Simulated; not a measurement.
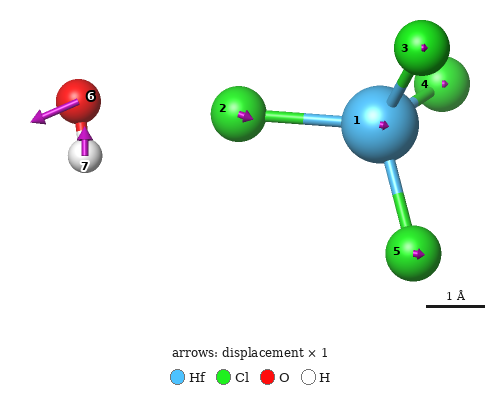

A relaxation of HfHOCl$_{4}$ (multiplicity 2). The starting structure is drawn; purple arrows show the displacements, at their true length. The two geometries are superimposed by the best rigid fit.

The picture is a ball-and-stick view, seen face on.

The run was meant to prepare an end point of a later path (reaction) calculation, from a guessed geometry; whether the relaxed structure still is that end point isn't judged here.

All numbers below come from UHF/def2-SVP.

Input
```yaml
crystal:
  periodic: [false, false, false]
  atoms:
    - { symbol: Hf, position_ang: [0.003717, 0.004977, -0.072026] }
    - { symbol: Cl, position_ang: [-0.003212, -0.00533, 2.398364] }
    - { symbol: Cl, position_ang: [2.208198, -0.000659, -0.875758] }
    - { symbol: Cl, position_ang: [-1.103623, 1.911217, -0.875805] }
    - { symbol: Cl, position_ang: [-1.101557, -1.908678, -0.86519] }
    - { symbol: O, position_ang: [-0.005907, -0.008698, 5.200959] }
    - { symbol: H, position_ang: [-0.509416, -0.79393, 4.998956] }
magnetization:
  spin_polarized: true
  initial_magnetization: 1
basis:
  gaussian: { orbitals: def2-SVP }
hamiltonian:
  xc: hf
relax:
  f_tol: 0.03
  max_steps: 50
output:
  orbitals: {}
```

Run as
```bash
dft run input.yaml --threads 4 --pin off --max-ram 5120MiB --backend cpu --events-out ev --progress --plain --runs-dir out
```

Atoms of which element are displaced furthest, and by how much?

Answer. Oxygen: up to 0.91 Å, against 0.52 Å for hydrogen.

Describe the change and its energy.

Answer. The largest move after the best rigid fit is that of O6, 0.91 Å. Largest moves by element: O 0.91 Å, H 0.52 Å, Cl 0.28 Å, Hf 0.17 Å. Some distances before and after: Hf1–Cl2 2.470 → 2.364 Å. After 14 accepted moves (20 points after the start) the energy has fallen by 0.200 eV. The largest force component goes from 1.9 to 0.017 eV/Å. The line search rejected the trial steps at points 3, 5, 9, 12, 17, 19 of the run, counted from 0. The forces were under the threshold at step 16 (counted from 0), but the run went on from there.

Limits of the set-up: the start holds two separate molecules, 2.8 Å apart at their closest, whose relative position is a soft coordinate and is computed without a dispersion correction; Hartree-Fock leaves out electron correlation.

Timing: the run behind this (7 atoms in its input) needed 2.6 min on 4 threads of Arm Neoverse V1, with a peak memory of 0.71 GiB. The host was shared with other jobs. The program was a development build.
